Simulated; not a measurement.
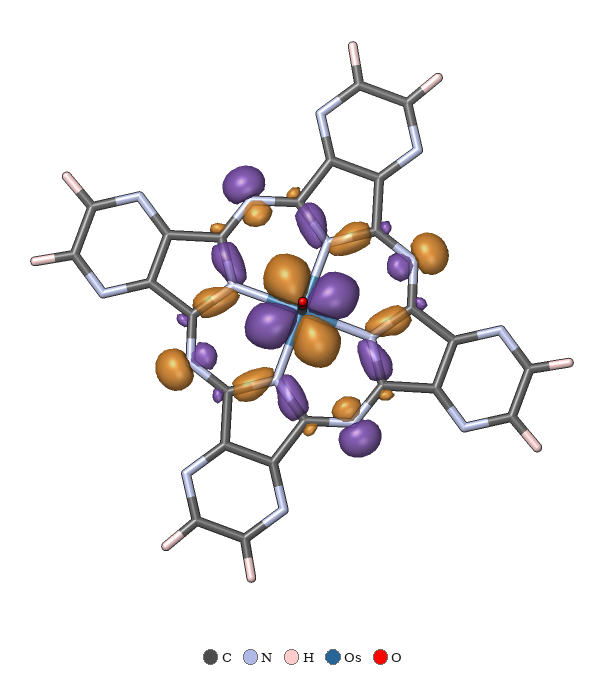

The picture shows: C25H8N16OOs. The HOMO−1 at ±0.1 Å⁻³ᐟ² (orange and purple are the two phases), seen across its widest extent.

Geometry: r2SCAN-D4/def2-SVP; core potentials replace the inner electrons of Os.

These are results of RKS PBE0-D4/def2-SVP, not measurements.

C25H8N16OOs, 51 atoms.

> Describe this orbital and give its energy.

Its weight (Hirshfeld) is mainly on Os49 (about 55 %). Its energy is −7.07 eV.

The PBE0-D4/def2-SVP single point behind this (51 atoms in its input) took 5 s (wall time) on one NVIDIA H100 GPU, with 2 threads of AMD EPYC 7R13. The host and GPU were shared with other jobs. The program was a development build.
